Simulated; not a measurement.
```yaml
crystal:
  periodic: [false, false, false]
  atoms:
    - {symbol: C, position_ang: [-0.805260, -0.182738, 0.524041]}
    - {symbol: Si, position_ang: [0.552015, 0.109048, -0.358394]}
    - {symbol: F, position_ang: [1.822597, -0.579645, 0.277237]}
    - {symbol: F, position_ang: [0.418651, -0.435378, -1.834379]}
    - {symbol: F, position_ang: [0.852637, 1.600912, -0.456340]}
    - {symbol: H, position_ang: [-1.002163, -1.255206, 0.579489]}
    - {symbol: H, position_ang: [-0.690326, 0.199926, 1.540108]}
    - {symbol: H, position_ang: [-1.669783, 0.303660, 0.067918]}
basis:
  gaussian: {orbitals: def2-TZVPP}
hamiltonian: {xc: pbe, dispersion: d4}
```

Geometry: moved along internal coordinates away from the minimum.

What structure does this define?

Formula CH₃F₃Si. Its SMILES string is `C[Si](F)(F)F`. It has no ring. Coordination: 1 C tetrahedral; 1 Si tetrahedral.

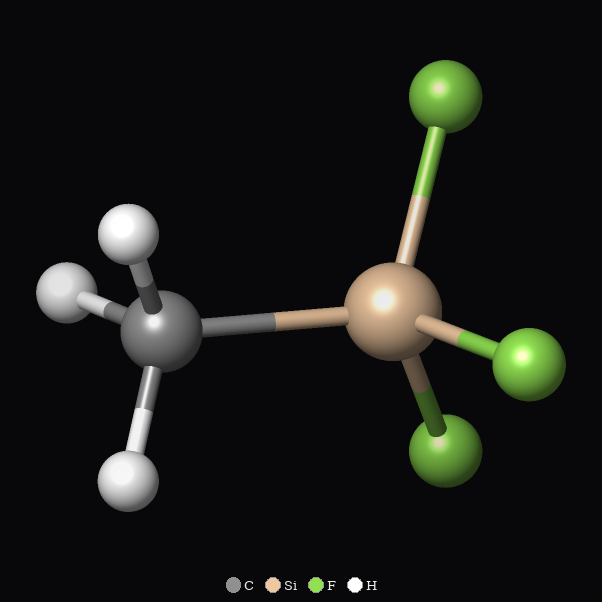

Source: calculation with the program.

The PBE-D4/def2-TZVPP run behind this (8 atoms in its input) took 1.4 s of wall time on 4 threads (processor not recorded). The program was a development build.
